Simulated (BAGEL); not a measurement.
**CH5AsS (SMILES CS[AsH2]) at HF/3-21G (density fitting with qzvpp-jkfit)**

What is the vertical singlet–triplet gap of CH5AsS at HF/3-21G (density fitting with qzvpp-jkfit)? 

Program for the calculation: BAGEL 1.2.2.

## (1) The structure to begin with

CH5AsS: 8 atoms, total charge 0, spin state singlet. As SMILES, `CS[AsH2]`. The shape is that of a PBE0-D4/def2-TZVP optimisation. This is one conformer, not always the lowest.

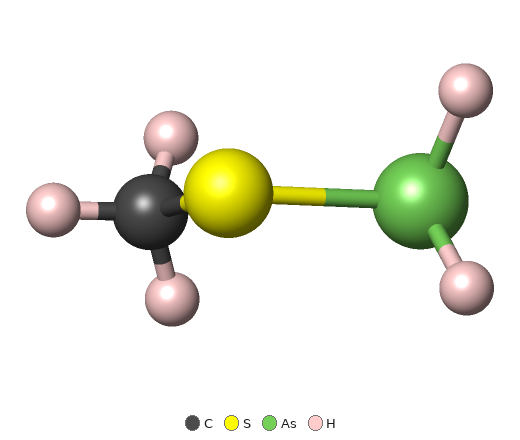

Viewed from a chosen angle; carbon dark grey, sulfur yellow, arsenic green, hydrogen pink.

## (2) A single-point energy at HF/3-21G (density fitting with qzvpp-jkfit)

Contents of calc.json:

```json
{ "bagel": [

{
  "title": "molecule",
  "basis": "3-21g",
  "df_basis": "qzvpp-jkfit",
  "angstrom": "true",
  "geometry": [
    { "atom": "C", "xyz": [      -0.755200,       1.116500,      -0.422600 ] },
    { "atom": "S", "xyz": [      -0.246700,       0.110400,       0.993400 ] },
    { "atom": "As", "xyz": [       1.036600,      -1.375800,      -0.070800 ] },
    { "atom": "H", "xyz": [      -1.316700,       0.529500,      -1.148900 ] },
    { "atom": "H", "xyz": [       0.099700,       1.589000,      -0.905200 ] },
    { "atom": "H", "xyz": [      -1.406200,       1.894300,      -0.020700 ] },
    { "atom": "H", "xyz": [       2.210200,      -1.310700,       0.898900 ] },
    { "atom": "H", "xyz": [       0.470500,      -2.610200,       0.620000 ] }
  ]
},

{
  "title": "hf"
},

{
  "title": "print",
  "file": "orbitals.molden",
  "orbitals": "true"
}

]}
```

Run with:

```sh
$ BAGEL_NUM_THREADS=1 BAGEL calc.json > calc.out
```

What it wrote:

```text
* using 1 threads per process

  ===============================================================
  ===============================================================

  *** Geometry ***

  { "atom" : "C", "xyz" : [     -1.427121,      2.109879,     -0.798598 ] },
  { "atom" : "S", "xyz" : [     -0.466195,      0.208626,      1.877254 ] },
  { "atom" : "As", "xyz" : [      1.958890,     -2.599885,     -0.133793 ] },
  { "atom" : "H", "xyz" : [     -2.488202,      1.000610,     -2.171106 ] },
  { "atom" : "H", "xyz" : [      0.188406,      3.002775,     -1.710580 ] },
  { "atom" : "H", "xyz" : [     -2.657333,      3.579708,     -0.039117 ] },
  { "atom" : "H", "xyz" : [      4.176673,     -2.476864,      1.698675 ] },
  { "atom" : "H", "xyz" : [      0.889116,     -4.932563,      1.171630 ] },

  Number of auxiliary basis functions:      559

  Since a DF basis is specified, we compute 2- and 3-index integrals:
    o Being stored without compression. Storage requirement is 0.013 GB

  Number of basis functions:       54
  Number of electrons      :       60

    * METHOD: MOLECULE                             0.26

  *** RHF ***

  === Nuclear Repulsion ===
   253.8151840346

      * DIIS with orbital gradients will be used.

  === RHF iteration (3-21g) ===
      0      -2659.48258032          0.00972788           0.06
      1      -2659.51936425          0.00263783           0.06
      2      -2659.52257392          0.00088973           0.06
      3      -2659.52294828          0.00011073           0.06
      4      -2659.52296282          0.00003709           0.06
      5      -2659.52296461          0.00000884           0.06
      6      -2659.52296468          0.00000259           0.06
      7      -2659.52296468          0.00000079           0.06
      8      -2659.52296468          0.00000016           0.06
      9      -2659.52296468          0.00000005           0.06
     10      -2659.52296468          0.00000002           0.06
     11      -2659.52296468          0.00000000           0.06
    * SCF iteration converged.

    * Permanent dipole moment:
           (   -0.183838,     0.103042,     0.626067) a.u.

    * METHOD: HF                                   0.89

    * METHOD: PRINT                                0.01

  ===============================================================
```

It took 1.3 s on 1 thread of Arm Neoverse V1, shared host; peak memory 0.1 GiB.

## (3) The triplet

Contents of hf.json:

```json
{ "bagel" : [

{
  "title" : "molecule",
  "basis" : "3-21g",
  "df_basis" : "qzvpp-jkfit",
  "angstrom" : true,
  "geometry" : [
    { "atom" : "C", "xyz" : [      -0.755200,       1.116500,      -0.422600 ] },
    { "atom" : "S", "xyz" : [      -0.246700,       0.110400,       0.993400 ] },
    { "atom" : "As", "xyz" : [       1.036600,      -1.375800,      -0.070800 ] },
    { "atom" : "H", "xyz" : [      -1.316700,       0.529500,      -1.148900 ] },
    { "atom" : "H", "xyz" : [       0.099700,       1.589000,      -0.905200 ] },
    { "atom" : "H", "xyz" : [      -1.406200,       1.894300,      -0.020700 ] },
    { "atom" : "H", "xyz" : [       2.210200,      -1.310700,       0.898900 ] },
    { "atom" : "H", "xyz" : [       0.470500,      -2.610200,       0.620000 ] }
  ]
},

{ "title" : "uhf", "nopen" : 2 },

{ "title" : "print", "file" : "orbitals.molden", "orbitals" : true }

]}
```

Run with:

```sh
$ BAGEL_NUM_THREADS=1 BAGEL hf.json > hf.out
```

What it wrote:

```text
* using 1 threads per process

  ===============================================================
  ===============================================================

  *** Geometry ***

  { "atom" : "C", "xyz" : [     -1.427121,      2.109879,     -0.798598 ] },
  { "atom" : "S", "xyz" : [     -0.466195,      0.208626,      1.877254 ] },
  { "atom" : "As", "xyz" : [      1.958890,     -2.599885,     -0.133793 ] },
  { "atom" : "H", "xyz" : [     -2.488202,      1.000610,     -2.171106 ] },
  { "atom" : "H", "xyz" : [      0.188406,      3.002775,     -1.710580 ] },
  { "atom" : "H", "xyz" : [     -2.657333,      3.579708,     -0.039117 ] },
  { "atom" : "H", "xyz" : [      4.176673,     -2.476864,      1.698675 ] },
  { "atom" : "H", "xyz" : [      0.889116,     -4.932563,      1.171630 ] },

  Number of auxiliary basis functions:      559

  Since a DF basis is specified, we compute 2- and 3-index integrals:
    o Being stored without compression. Storage requirement is 0.013 GB

  Number of basis functions:       54
  Number of electrons      :       60

    * METHOD: MOLECULE                             0.26

  *** Open-shell HF ***

  === Nuclear Repulsion ===
   253.8151840346

      * DIIS with orbital gradients will be used.

  === UHF iteration (3-21g) ===
      0      -2659.27973245          0.02038355           0.12
      1      -2659.34501017          0.00681073           0.12
      2      -2659.35459289          0.00294503           0.12
      3      -2659.35703309          0.00148827           0.12
      4      -2659.35895531          0.00086344           0.12
      5      -2659.35999604          0.00044179           0.12
      6      -2659.36028644          0.00026271           0.12
      7      -2659.36038822          0.00014945           0.12
      8      -2659.36042727          0.00004814           0.12
      9      -2659.36043025          0.00001814           0.12
     10      -2659.36043090          0.00000862           0.12
     11      -2659.36043118          0.00000501           0.12
     12      -2659.36043130          0.00000336           0.12
     13      -2659.36043136          0.00000222           0.12
     14      -2659.36043137          0.00000180           0.12
     15      -2659.36043138          0.00000154           0.12
     16      -2659.36043139          0.00000123           0.12
     17      -2659.36043140          0.00000094           0.12
     18      -2659.36043140          0.00000061           0.12
     19      -2659.36043141          0.00000041           0.12
     20      -2659.36043141          0.00000025           0.12
     21      -2659.36043141          0.00000018           0.12
     22      -2659.36043141          0.00000014           0.12
     23      -2659.36043141          0.00000008           0.12
     24      -2659.36043141          0.00000004           0.11
     25      -2659.36043141          0.00000003           0.12
     26      -2659.36043141          0.00000003           0.12
     27      -2659.36043141          0.00000002           0.12
     28      -2659.36043141          0.00000002           0.12
     29      -2659.36043141          0.00000002           0.12
     30      -2659.36043141          0.00000001           0.12
     31      -2659.36043141          0.00000001           0.12
    * SCF iteration converged.

    * S^2 (UHF) is 2.0214

    * Permanent dipole moment:
           (   -0.060837,    -0.089353,     0.730824) a.u.

    * METHOD: UHF                                  3.90

    * METHOD: PRINT                                0.01

  ===============================================================
```

Wall time 4.5 s (1 thread of Arm Neoverse V1, shared host); peak memory 0.1 GiB.

## (4) Outcome

At HF/3-21G (density fitting with qzvpp-jkfit):

| quantity | value |
| --- | --- |
| singlet: total energy | -2659.52296 Eh |
| singlet: dipole moment | 1.68 D |
| singlet: HOMO energy | -9.74 eV |
| singlet: LUMO energy | 2.80 eV |
| singlet: HOMO–LUMO gap | 12.53 eV |
| triplet: total energy | -2659.36043 Eh |
| triplet: dipole moment | 1.88 D |
| triplet: ⟨S²⟩ | 2.021 |
| vertical energy of the triplet above the singlet | 4.423 eV |

At this shape the triplet lies 4.42 eV (102 kcal/mol) above the singlet.
